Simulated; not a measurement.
# CuWN2: from a guess to a relaxed structure, part 2 of 3

The task: take a trial cell of CuWN2 to zero force and stress.

DFT PBE, scalar-relativistic, plane waves, PAW.

## (3) A loose first relaxation

File input.yaml:

```yaml
crystal:
  lattice:
    - [3.77277907, 0.0, 0.0]
    - [-1.88638953, 3.26732252, 0.0]
    - [0.0, 0.0, 4.14117882]
  atoms:
    - { symbol: Cu, position: [0.33333333, 0.66666667, 0.0], spin: 1.0 }
    - { symbol: W, position: [0.0, 0.0, 0.0] }
    - { symbol: "N", position: [0.33333333, 0.66666667, 0.5] }
    - { symbol: "N", position: [0.66666667, 0.33333333, 0.5] }
basis:
  ecutwfc: 420
kpoints:
  mp_grid: { grid: [6, 6, 4] }
hamiltonian:
  xc: pbe
scf:
  occupations: { method: gaussian, width: 0.1 }
  lower_state_search: "off"
output:
  forces: true
  stress: true
  eigenvalues: true
  populations: true
magnetization:
  spin_polarized: true
relax:
  adjacent_minimum: "off"
  f_tol: 0.04
  max_steps: 70
  cell: { stress_tol: 0.4 }
```

Started as:

```sh
$ dft run input.yaml --threads 1 --pin off --max-ram 2560MiB --backend cpu --events-out ev --progress --plain --runs-dir out
```

Log:

```text
Warning: RAYON_NUM_THREADS=1 ignored (pool sized by the plan → 1); use --threads N
Engine: dft, x86_64-unknown-linux-gnu
Pseudopotentials: kind: paw
Pseudopotential: Cu, paw, valence charge 19, recommended cutoff 420 eV (normal), Cu.paw
Pseudopotential: W, paw, valence charge 14, recommended cutoff 420 eV (normal), W.paw
Pseudopotential: N, paw, valence charge 5, recommended cutoff 420 eV (normal), N.paw
Functional definition: PBE
  parameter kappa = 0.804
  parameter beta = 0.06672455060314922
  exchange = pbe_x(kappa = kappa, mu = beta*pi^2/3)
  correlation = pbe_c(beta = beta)
Crystal: 4 atoms, lattice volume = 51.048 Å³
Basis set: ecut = 420 eV, 1009 PW (Γ), exchange–correlation on 54×54×60 points (8 copies of the dense FFT grid, shifted against one another)
Bands: 27, of which v1, the nominal top of the filled ones, is band 22 counted from 1 (21 counted from 0)
Symmetry: 12 space group operations
Space group: P-6m2 (ITA 187), of the structure as read, at distance tolerance 3.7e-5 Å
Magnetic group: BNS 187.209 (UNI 1439), of the structure as read, at distance tolerance 3.7e-5 Å
k-points: 21 of 144 (time reversal used)
Non-local potential: Cu, projectors of the file, l = 0: 3, l = 1: 2, l = 2: 3, l = 3: 1
Non-local potential: W, projectors of the file, l = 0: 3, l = 1: 2, l = 2: 2, l = 3: 1
Non-local potential: N, projectors of the file, l = 0: 2, l = 1: 2, l = 2: 1
PAW form: soft (Blöchl's): semilocal exchange-correlation on the pseudo side does not see the compensation charge
PAW one-centre angular grid: Cu, 590 points (default); XC on 64 Gauss nodes
PAW one-centre angular grid: W, 590 points (default); XC on 64 Gauss nodes
PAW one-centre angular grid: N, 110 points (default); XC on 64 Gauss nodes
Initial density: superposition of atomic densities (chi_scale 0.1, normalization cell, long waves kept (reshape's long-wave potential 0.06 eV rms))
Starting moments: Σ|m| = 1 μB on 1 of 4 sites
Initial wavefunctions: pseudopotential atomic-orbital guess
Functional: x = pbe(κ = 0.804, μ = 0.2195149727645171), c = pbe(β = 0.06672455060314922)
SCF iter   1: F=—  HF=-17765.417905 eV  |F-HF|=—  |Δ(HF+E_count)|=         —  Δρ=9.21e-2 (↑5.97e-2 ↓9.21e-2)  dr2=8.38e0  dr2_m=1.73e0  M=0.264 μB ∫|m|=0.264 μB  β_m=0.30  ethr=3.10e-3  ⟨swp⟩=5.6  Hψ=4454  notcnv=0
preconditioner: auto → Kerker (q_TF=auto, 2.651 Å⁻¹)  [metal: Δε(μ)=0.001 eV  Ē_g=7.411 eV  σ=0.100 eV  W_gap=0.01  n_scr=20 (ndim 8)  ℏωp=27.0 eV  f_vac=0.000  D(μ)=6.30/eV (n_scr^D=84)]
spin=Collinear: Kerker preconditioning applied to the charge; magnetization (m = ρ↑ − ρ↓) channel mixes plain (no charge-response kernel on spin).
SCF iter   2: F=—  HF=-17764.596301 eV  |F-HF|=—  |Δ(HF+E_count)|=   8.22e-1  Δρ=6.17e-2 (↑6.17e-2 ↓3.95e-2)  dr2=1.64e0  dr2_m=8.54e-1  M=0.161 μB ∫|m|=0.166 μB  β_m=0.30  ethr=3.10e-3  ⟨swp⟩=2.2  Hψ=2084  notcnv=0  defer=22
SCF iter   3: F=—  HF=-17764.453745 eV  |F-HF|=—  |Δ(HF+E_count)|=   1.43e-1  Δρ=3.96e-2 (↑3.96e-2 ↓3.34e-2)  dr2=8.70e-1  dr2_m=4.82e-1  M=0.151 μB ∫|m|=0.154 μB  β_m=0.30  ethr=3.10e-3  ⟨swp⟩=2.0  Hψ=1678  notcnv=0  defer=24
SCF iter   4: F=—  HF=-17764.393225 eV  |F-HF|=—  |Δ(HF+E_count)|=   6.05e-2  Δρ=3.50e-2 (↑3.50e-2 ↓1.28e-2)  dr2=2.32e-1  dr2_m=2.43e-1  M=0.169 μB ∫|m|=0.170 μB  β_m=0.30  ethr=2.02e-3  ⟨swp⟩=2.3  Hψ=1851  notcnv=0  defer=26
SCF iter   5: F=—  HF=-17764.394180 eV  |F-HF|=—  |Δ(HF+E_count)|=   9.55e-4  Δρ=2.34e-2 (↑2.34e-2 ↓1.32e-2)  dr2=6.86e-2  dr2_m=1.45e-1  M=0.146 μB ∫|m|=0.147 μB  β_m=0.30  ethr=5.40e-4  ⟨swp⟩=1.8  Hψ=1546  notcnv=0  defer=28
SCF iter   6: F=—  HF=-17764.392717 eV  |F-HF|=—  |Δ(HF+E_count)|=   1.46e-3  Δρ=1.68e-2 (↑1.68e-2 ↓1.05e-2)  dr2=2.56e-2  dr2_m=8.46e-2  M=0.131 μB ∫|m|=0.131 μB  β_m=0.30  ethr=1.60e-4  ⟨swp⟩=1.0  Hψ=1105  notcnv=0  defer=28
SCF iter   7: F=—  HF=-17764.389562 eV  |F-HF|=—  |Δ(HF+E_count)|=   3.16e-3  Δρ=1.21e-2 (↑8.72e-3 ↓1.21e-2)  dr2=5.59e-3  dr2_m=5.01e-2  M=0.116 μB ∫|m|=0.116 μB  β_m=0.30  ethr=5.94e-5  ⟨swp⟩=2.3  Hψ=1690  notcnv=0  defer=28
SCF iter   8: F=—  HF=-17764.396247 eV  |F-HF|=—  |Δ(HF+E_count)|=   6.69e-3  Δρ=9.88e-3 (↑5.97e-3 ↓9.88e-3)  dr2=6.52e-3  dr2_m=2.92e-2  M=0.107 μB ∫|m|=0.107 μB  β_m=0.30  ethr=1.30e-5  ⟨swp⟩=2.0  Hψ=1554  notcnv=0  defer=28
Mixer restart at iter 8: flushing history
spin-set hold released at iteration 8 (site moments contracting): the magnetisation degrees of freedom join the quasi-Newton model from the next iteration; the mixer history was flushed
SCF iter   9: F=—  HF=-17764.397387 eV  |F-HF|=—  |Δ(HF+E_count)|=   1.14e-3  Δρ=6.36e-3 (↑5.62e-3 ↓6.36e-3)  dr2=4.49e-4  dr2_m=1.67e-2  M=0.101 μB ∫|m|=0.101 μB  β_m=0.65  ethr=1.30e-5  ⟨swp⟩=1.6  Hψ=1248  notcnv=0  defer=28
SCF iter  10: F=—  HF=-17764.407923 eV  |F-HF|=—  |Δ(HF+E_count)|=   1.05e-2  Δρ=7.15e-3 (↑4.81e-3 ↓7.15e-3)  dr2=5.34e-2  dr2_m=7.33e-4  M=0.081 μB ∫|m|=0.081 μB  β_m=0.65  ethr=1.04e-6  ⟨swp⟩=3.0  Hψ=2371  notcnv=0  defer=28
SCF iter  11: F=—  HF=-17764.399308 eV  |F-HF|=—  |Δ(HF+E_count)|=   8.62e-3  Δρ=8.13e-4 (↑8.13e-4 ↓6.08e-4)  dr2=7.19e-4  dr2_m=1.21e-5  M=0.076 μB ∫|m|=0.077 μB  β_m=0.80  ethr=1.04e-6  ⟨swp⟩=2.7  Hψ=2581  notcnv=0  defer=28
SCF iter  12: F=—  HF=-17764.399335 eV  |F-HF|=—  |Δ(HF+E_count)|=   2.70e-5  Δρ=4.89e-4 (↑4.59e-4 ↓4.89e-4)  dr2=6.80e-4  dr2_m=4.81e-6  M=0.073 μB ∫|m|=0.074 μB  β_m=0.71  ethr=1.04e-6  ⟨swp⟩=2.0  Hψ=1518  notcnv=0  defer=29
SCF iter  13: F=—  HF=-17764.399284 eV  |F-HF|=—  |Δ(HF+E_count)|=   5.08e-5  Δρ=2.06e-4 (↑2.06e-4 ↓1.75e-4)  dr2=5.64e-5  dr2_m=2.22e-6  M=0.072 μB ∫|m|=0.073 μB  β_m=0.71  ethr=1.04e-6  ⟨swp⟩=1.5  Hψ=1174  notcnv=0  defer=29
SCF iter  14: F=—  HF=-17764.399266 eV  |F-HF|=—  |Δ(HF+E_count)|=   1.74e-5  Δρ=1.18e-4 (↑1.05e-4 ↓1.18e-4)  dr2=2.26e-5  dr2_m=1.24e-6  M=0.070 μB ∫|m|=0.072 μB  β_m=0.61  ethr=1.31e-7  ⟨swp⟩=2.1  Hψ=1525  notcnv=0  defer=29
SCF iter  15: F=—  HF=-17764.399265 eV  |F-HF|=—  |Δ(HF+E_count)|=   1.50e-6  Δρ=6.80e-5 (↑6.80e-5 ↓5.57e-5)  dr2=2.83e-6  dr2_m=1.05e-6  M=0.070 μB ∫|m|=0.071 μB  β_m=0.80  ethr=5.25e-8  ⟨swp⟩=1.7  Hψ=1256  notcnv=0  defer=29
SCF iter  16: F=—  HF=-17764.399266 eV  |F-HF|=—  |Δ(HF+E_count)|=   1.69e-6  Δρ=2.97e-5 (↑2.75e-5 ↓2.97e-5)  dr2=1.72e-7  dr2_m=3.45e-7  M=0.067 μB ∫|m|=0.069 μB  β_m=0.90  ethr=6.59e-9  ⟨swp⟩=2.0  Hψ=1660  notcnv=0  defer=29
SCF iter  17: F=—  HF=-17764.399267 eV  |F-HF|=—  |Δ(HF+E_count)|=   8.79e-7  Δρ=1.96e-5 (↑1.88e-5 ↓1.96e-5)  dr2=1.44e-7  dr2_m=1.33e-7  M=0.064 μB ∫|m|=0.068 μB  β_m=0.95  ethr=2.33e-10  ⟨swp⟩=7.4  Hψ=4718  notcnv=0
SCF iter  18: F=—  HF=-17764.399268 eV  |F-HF|=—  |Δ(HF+E_count)|=   4.16e-7  Δρ=1.88e-5 (↑1.88e-5 ↓1.63e-5)  dr2=1.35e-7  dr2_m=1.08e-7  M=0.062 μB ∫|m|=0.066 μB  β_m=0.98  ethr=3.36e-10  ⟨swp⟩=2.0  Hψ=1957  notcnv=0
iter 19 did not close the SCF: its close was put off for a magnetic moment that had not settled (scf_convergence_deferred on its scf_iter line)
SCF iter  19: F=-17764.399268 eV  HF=-17764.399268 eV  |F-HF|=4.79e-8  |Δ(HF+E_count)|=   5.34e-7  Δρ=1.61e-5 (↑1.61e-5 ↓1.36e-5)  dr2=2.72e-8  dr2_m=9.89e-8  M=0.060 μB ∫|m|=0.064 μB  β_m=0.99  ethr=2.33e-10  ⟨swp⟩=3.0  Hψ=4485  notcnv=0
iter 20 did not close the SCF: its close was put off for a magnetic moment that had not settled (scf_convergence_deferred on its scf_iter line)
SCF iter  20: F=-17764.399269 eV  HF=-17764.399269 eV  |F-HF|=5.47e-8  |Δ(HF+E_count)|=   4.41e-7  Δρ=1.44e-5 (↑1.40e-5 ↓1.44e-5)  dr2=6.57e-9  dr2_m=9.28e-8  M=0.058 μB ∫|m|=0.062 μB  β_m=0.99  ethr=6.33e-11  ⟨swp⟩=2.6  Hψ=4196  notcnv=0
iter 21 did not close the SCF: its close was put off for a magnetic moment that had not settled (scf_convergence_deferred on its scf_iter line)
SCF iter  21: F=-17764.399269 eV  HF=-17764.399269 eV  |F-HF|=4.75e-8  |Δ(HF+E_count)|=   4.91e-7  Δρ=1.49e-5 (↑1.23e-5 ↓1.49e-5)  dr2=2.08e-8  dr2_m=8.40e-8  M=0.056 μB ∫|m|=0.059 μB  β_m=1.00  ethr=1.53e-11  ⟨swp⟩=2.2  Hψ=4263  notcnv=0
SCF iter  22: F=—  HF=-17764.399270 eV  |F-HF|=—  |Δ(HF+E_count)|=   2.75e-7  Δρ=1.71e-5 (↑1.71e-5 ↓1.20e-5)  dr2=1.25e-7  dr2_m=8.06e-8  M=0.054 μB ∫|m|=0.058 μB  β_m=0.07  ethr=1.53e-11  ⟨swp⟩=2.6  Hψ=2149  notcnv=0
iter 23 did not close the SCF: its close was put off for a magnetic moment that had not settled (scf_convergence_deferred on its scf_iter line)
SCF iter  23: F=-17764.399270 eV  HF=-17764.399270 eV  |F-HF|=5.46e-8  |Δ(HF+E_count)|=   5.03e-7  Δρ=1.22e-5 (↑1.22e-5 ↓1.20e-5)  dr2=4.89e-9  dr2_m=6.74e-8  M=0.052 μB ∫|m|=0.055 μB  β_m=0.06  ethr=1.53e-11  ⟨swp⟩=2.2  Hψ=4251  notcnv=0
iter 24 did not close the SCF: its close was put off for a magnetic moment that had not settled (scf_convergence_deferred on its scf_iter line)
SCF iter  24: F=-17764.399271 eV  HF=-17764.399271 eV  |F-HF|=4.62e-8  |Δ(HF+E_count)|=   7.50e-7  Δρ=1.14e-5 (↑1.08e-5 ↓1.14e-5)  dr2=5.28e-9  dr2_m=5.64e-8  M=0.048 μB ∫|m|=0.051 μB  β_m=0.09  ethr=1.14e-11  ⟨swp⟩=2.5  Hψ=4791  notcnv=0
iter 25 did not close the SCF: its close was put off for a magnetic moment that had not settled (scf_convergence_deferred on its scf_iter line)
SCF iter  25: F=-17764.399272 eV  HF=-17764.399272 eV  |F-HF|=3.02e-8  |Δ(HF+E_count)|=   1.25e-6  Δρ=9.47e-6 (↑8.86e-6 ↓9.47e-6)  dr2=6.98e-9  dr2_m=3.81e-8  M=0.040 μB ∫|m|=0.043 μB  β_m=0.48  ethr=1.14e-11  ⟨swp⟩=2.5  Hψ=4984  notcnv=0
SCF iter  26: F=—  HF=-17764.399275 eV  |F-HF|=—  |Δ(HF+E_count)|=   2.48e-6  Δρ=8.63e-6 (↑8.30e-6 ↓8.63e-6)  dr2=1.00e-7  dr2_m=7.89e-9  M=0.015 μB ∫|m|=0.016 μB  β_m=0.83  ethr=1.14e-11  ⟨swp⟩=3.1  Hψ=6046  notcnv=0
iter 27 did not close the SCF: its close was put off for a magnetic moment that had not settled (scf_convergence_deferred on its scf_iter line)
SCF iter  27: F=-17764.399275 eV  HF=-17764.399275 eV  |F-HF|=6.88e-8  |Δ(HF+E_count)|=   3.65e-7  Δρ=7.83e-6 (↑7.83e-6 ↓6.71e-6)  dr2=8.94e-8  dr2_m=2.91e-9  M=0.004 μB ∫|m|=0.005 μB  β_m=0.92  ethr=1.14e-11  ⟨swp⟩=2.8  Hψ=5371  notcnv=0
SCF iter  28: F=—  HF=-17764.399275 eV  |F-HF|=—  |Δ(HF+E_count)|=   6.31e-8  Δρ=1.35e-5 (↑1.35e-5 ↓1.31e-5)  dr2=2.51e-7  dr2_m=1.01e-9  M=-0.001 μB ∫|m|=0.001 μB  β_m=0.61  ethr=1.14e-11  ⟨swp⟩=3.6  Hψ=2919  notcnv=0  recentre
iter 29 did not close the SCF: its close was put off for a magnetic moment that had not settled (scf_convergence_deferred on its scf_iter line)
SCF iter  29: F=-17764.399275 eV  HF=-17764.399275 eV  |F-HF|=4.01e-9  |Δ(HF+E_count)|=   3.91e-8  Δρ=2.39e-6 (↑1.45e-6 ↓2.39e-6)  dr2=5.59e-9  dr2_m=5.12e-10  M=-0.001 μB ∫|m|=0.001 μB  β_m=0.81  ethr=1.14e-11  ⟨swp⟩=2.2  Hψ=3765  notcnv=0
iter 30 did not close the SCF: its close was put off for a magnetic moment that had not settled (scf_convergence_deferred on its scf_iter line)
SCF iter  30: F=-17764.399275 eV  HF=-17764.399275 eV  |F-HF|=2.38e-9  |Δ(HF+E_count)|=   1.35e-9  Δρ=1.42e-6 (↑1.42e-6 ↓1.03e-6)  dr2=3.05e-9  dr2_m=2.94e-10  M=-0.000 μB ∫|m|=0.000 μB  β_m=0.88  ethr=1.14e-11  ⟨swp⟩=2.0  Hψ=3649  notcnv=0
iter 31 did not close the SCF: its close was put off for a magnetic moment that had not settled (scf_convergence_deferred on its scf_iter line)
SCF iter  31: F=-17764.399275 eV  HF=-17764.399275 eV  |F-HF|=3.71e-9  |Δ(HF+E_count)|=  5.42e-10  Δρ=1.66e-6 (↑1.66e-6 ↓1.05e-6)  dr2=4.17e-9  dr2_m=1.21e-10  M=0.000 μB ∫|m|=0.000 μB  β_m=0.72  ethr=7.10e-12  ⟨swp⟩=1.0  Hψ=2952  notcnv=0
iter 32 did not close the SCF: its close was put off for a magnetic moment that had not settled (scf_convergence_deferred on its scf_iter line)
SCF iter  32: F=-17764.399275 eV  HF=-17764.399275 eV  |F-HF|=4.29e-10  |Δ(HF+E_count)|=  2.95e-10  Δρ=6.98e-7 (↑6.98e-7 ↓4.97e-7)  dr2=5.21e-10  dr2_m=4.81e-11  M=0.000 μB ∫|m|=0.000 μB  β_m=0.86  ethr=7.10e-12  ⟨swp⟩=1.0  Hψ=2494  notcnv=0
SCF iter  33: F=-17764.399275 eV  HF=-17764.399275 eV  |F-HF|=5.82e-11  |Δ(HF+E_count)|=  3.64e-11  Δρ=2.51e-7 (↑2.29e-7 ↓2.51e-7)  dr2=6.26e-11  dr2_m=5.29e-12  M=-0.000 μB ∫|m|=0.000 μB  ethr=1.21e-12  ⟨swp⟩=1.0  Hψ=3292  notcnv=0
WARN: the starting moments were not kept: the SCF closed with an absolute magnetisation of 1.5e-4 μB, where they sum to 1 μB in size (1 site). That is at most 0.1 of that sum. Measured as dr2_m measures the in/out step, that magnetisation stands 4.3e-9 eV from none, at or under the dr2_threshold of 1.0e-7 eV: it is no larger than a step whose dr2_m would equal this threshold. The system may hold no moment; this SCF shows only that its start led to no more than that. To try another start: raise the starting moments (crystal.atoms[].spin, magnetization.per_species, magnetization.initial_magnetization, or on a non-collinear deck that types none of these the spinor_matrix: blocks that start its atoms; where the total moment is fixed, keep their sum and leave initial_magnetization as it is; typed ones take the place of any that the run laid by itself, positive ones on a crystal's lanthanoids without a Hubbard term where scf.initial_density.shell_occupations: [] is typed) or, if the notice of its spin-set hold's release reads "site moments contracting" or "site moments show no strong build", lengthen the hold (scf.mixing.spin_hold: { on: { confirm: 4 } }). Each may lead to a state that holds a moment. A second SCF, from the converged charge density, with the starting moments and any scf.initial_density.shell_occupations laid on it anew, would have followed, and was not run: the deck does not ask for one (magnetization.retry_lost_moments is false, the default). To let it run, set magnetization.retry_lost_moments: true and run the deck again, where that key's refused combinations let it; where memory then withholds it, that run's warning says so.
SCF 1 converged in 33 iterations: F = -17764.399275 eV  dr2 = 6.26e-11
relax step   1: F+E_penalty+E_count = -17764.39927490 eV  Δ(F+E_penalty+E_count) = +0.000e0 eV  max|allowed force component| = 1.804e-16 eV/Å  Δτ_max = 0.0000 Å  P = +11.970 GPa  Ω = 51.048 Å³  (33 SCF iters, dr2 threshold 1.00e-7 eV, accepted)
[... from here on, the SCF cycles and remarks between the steps are left out, and one step in 2 is shown ...]
relax step   2: F+E_penalty+E_count = -17765.48892063 eV  Δ(F+E_penalty+E_count) = -1.090e0 eV  max|allowed force component| = 1.307e-16 eV/Å  Δτ_max = 0.0000 Å  P = -3.538 GPa  Ω = 53.486 Å³  energy of the carried Pulay correction = -5.607e-3 eV  (17 SCF iters, dr2 threshold 4.00e-7 eV, accepted)
relax step   4: F+E_penalty+E_count = -17766.64111481 eV  Δ(F+E_penalty+E_count) = -5.347e-1 eV  max|allowed force component| = 1.954e-16 eV/Å  Δτ_max = 0.0000 Å  P = -1.175 GPa  Ω = 50.446 Å³  energy of the carried Pulay correction = +1.633e-3 eV  (20 SCF iters, dr2 threshold 4.00e-7 eV, accepted)
relax step   6: F+E_penalty+E_count = -17766.97389088 eV  Δ(F+E_penalty+E_count) = -4.202e-3 eV  max|allowed force component| = 3.689e-16 eV/Å  Δτ_max = 0.0000 Å  P = +0.175 GPa  Ω = 50.297 Å³  energy of the carried Pulay correction = +2.063e-3 eV  (9 SCF iters, dr2 threshold 4.00e-7 eV, accepted)
relax step   8: F+E_penalty+E_count = -17767.02734102 eV  Δ(F+E_penalty+E_count) = -2.254e-3 eV  max|allowed force component| = 2.585e-16 eV/Å  Δτ_max = 0.0000 Å  P = +0.098 GPa  Ω = 50.785 Å³  energy of the carried Pulay correction = -1.150e-3 eV  (9 SCF iters, dr2 threshold 4.00e-7 eV, accepted)
relax step   9: F+E_penalty+E_count = -17767.02864906 eV  Δ(F+E_penalty+E_count) = -1.308e-3 eV  max|allowed force component| = 3.322e-16 eV/Å  Δτ_max = 0.0000 Å  P = +0.133 GPa  Ω = 50.785 Å³  stress off target by 1.71e-1 GPa  SCF on the basis re-selected at this cell (its energy is not comparable with the rows above)  (6 SCF iters)
[... 1 line left out ...]
SCF converged after 6 iterations
Magnetization: -0.0007 μB (21.4997 up, 21.5003 down)
Absolute magnetization: 0.0010 μB (∫|ρ↑−ρ↓|, with the PAW one-centre terms)
Spin contamination: 0.0000 ħ² per cell (⟨S²⟩ above its minimum at these occupations)
Per-site moments (μB) at R_I (Å): [(-2.751690050386605e-5, 0.6855739298288065), (-0.0005171086362054565, 1.000314684617442), (4.815663519503364e-5, 0.6855739298288065), (9.754446933479408e-5, 1.000314684617442)]
Free energy (F): -17767.028649 eV
Harris-Foulkes:  -17767.028649 eV  (|F-HF|=4.37e-11)
Internal energy: -17767.007862 eV  (E = F + TS)
E sigma→0 (E₀):  -17767.018256 eV
Entropy (-TS):   -0.020787 eV (-5.197 meV/atom)
Fermi energy:    13.046750 eV
--- Per-component energies (eV) ---
  E_band       = -639.609660
  E_kinetic    = 988.131986
  E_local      = -6591.983331  (includes V_loc(G=0)·N_el)
  E_nonlocal   = 473.942711
  E_hartree    = 2787.385055
  E_xc         = -469.817342
  E_vxc        = -498.053572  (∫ρ·V_xc dr)
  E_paw        = -10463.621310  (= ΣΔE_a)
  E_vpaw       = -586.418434  (= ΣTr[D̂ρ^β])
  E_aug_tail   = 0.000417  (compensation charges beyond the density's cutoff)
  E_ewald      = -4491.046049
  E_smearing   = -0.020787  (= −TS)
  E_closure    = 0.000000  (closes the sum)
  Σ components = -17767.028649   (vs F -17767.028649, Δ=0.00e0)
--- Forces (eV/Å), atoms counted from 1 ---
  atom   1  Cu     0.00000000    -0.00000000     0.00000000
  atom   2  W     -0.00000000     0.00000000    -0.00000000
  atom   3  N     -0.00000000     0.00000000     0.00000000
  atom   4  N      0.00000000    -0.00000000     0.00000000
  max |Σ_I F_I| component: 1.45e-16 eV/Å
--- Stress (GPa, compression-positive) ---
        0.171016       0.000000      -0.000000
        0.000000       0.171016      -0.000000
       -0.000000      -0.000000       0.056680
  P = ⅓ Tr σ = 0.1329 GPa (1.329 kbar)
--- Band table (eV; the first three rows and the last of 42) ---
[... 4 lines left out ...]
--- Relaxed structure (7 steps of the walk, 7 accepted, 2 SCFs on fresh bases) ---
  F+E_penalty+E_count = -17767.02864906 eV   max|allowed force component| = 3.322e-16 eV/Å   (the final SCF, on the basis selected at the relaxed cell)
  cell:  # Å, volume = 50.7853 Å³
    - [4.200232381368843, -3.2138183141073075e-9, -1.3775780968407844e-17]
    - [-2.100116187901173, 3.6375079456703356, 6.88789047507552e-18]
    - [-1.5120941697066888e-17, 2.582240901721847e-33, 3.3239948112911835]
  atoms:
    - { symbol: Cu, position: [0.33333333333333326, 0.6666666666666666, -4.762907270336352e-34] }
    - { symbol: W, position: [2.775557571902649e-17, -6.476300983873252e-17, -1.6434826542170261e-34] }
    - { symbol: N, position: [0.33333333333333326, 0.6666666666666666, 0.5000000000000001] }
    - { symbol: N, position: [0.6666666666666667, 0.33333333333333326, 0.5000000000000001] }
--- Löwdin populations: 4 sites ---
  site symbol       q [e]    m [muB]
     0     Cu     18.0271    -0.0000
     1      W     13.3879    -0.0008
     2      N      5.7316     0.0001
     3      N      5.5846     0.0001
  spilling = 0.006252 (of n_electrons = 43.000000)
```

It took 46 s on 1 thread of Intel Xeon 6975P-C (Granite Rapids), shared host; peak memory 0.45 GiB.

Step by step:

```
step  E - E(step 1) (eV/cell)  largest force component (eV/Å)  pressure (GPa)  volume (Å³)
   1                   0.0000                          0.0000           11.97        51.05
   2                  -1.0896                          0.0000           -3.54        53.49
   3                  -1.7072                          0.0000           -3.23        52.04
   4                  -2.2418                          0.0000           -1.18        50.45
   5                  -2.5704                          0.0000            1.61        49.80
   6                  -2.5746                          0.0000            0.18        50.30
   7                  -2.6258                          0.0000            1.43        50.30
   8                  -2.6281                          0.0000            0.10        50.79
   9                  -2.6294                          0.0000            0.13        50.79
```

Step 1 is the start. Steps 7, 9 each repeat the geometry before them on a plane-wave basis chosen anew, so the energy can jump there without any move.

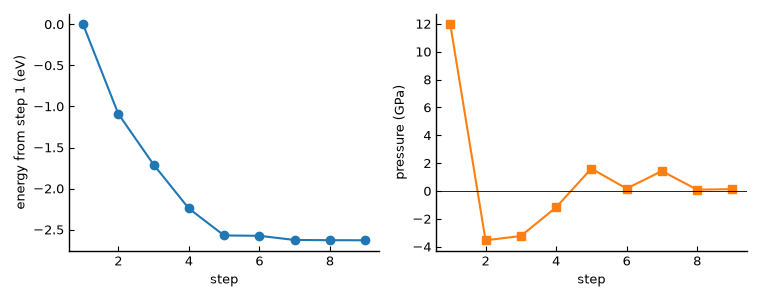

Energy and pressure along the relaxation.

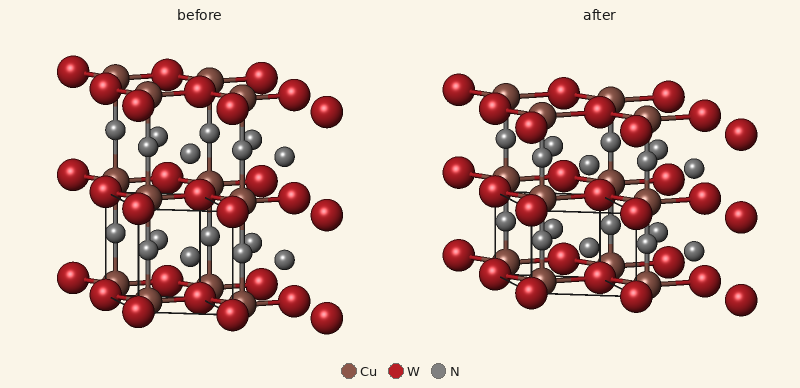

The structure before (left) and after (right) the relaxation, drawn at the same scale.

|  | before | after | change |
| --- | --- | --- | --- |
| a (Å) | 3.773 | 4.200 | +11.3 % |
| b (Å) | 3.773 | 4.200 | +11.3 % |
| c (Å) | 4.141 | 3.324 | -19.7 % |
| volume (Å³/atom) | 12.76 | 12.70 | -0.5 % |
| shortest distance (Å) | 2.071 | 1.662 | -19.7 % |
| space group (0.01 Å) | P-6m2 | P-6m2 | same |

The run keeps the 12 symmetry operations of the start, so it could not have lowered the symmetry.

Per atom:

| atom | Löwdin electrons |
| --- | --- |
| Cu1 | 18.03 |
| W2 | 13.39 |
| N3 | 5.73 |
| N4 | 5.58 |

The Löwdin counts miss 0.27 of the 43 electrons, which the atomic orbitals do not span, so they are no charges.

(Continued in part 3 of 3.)
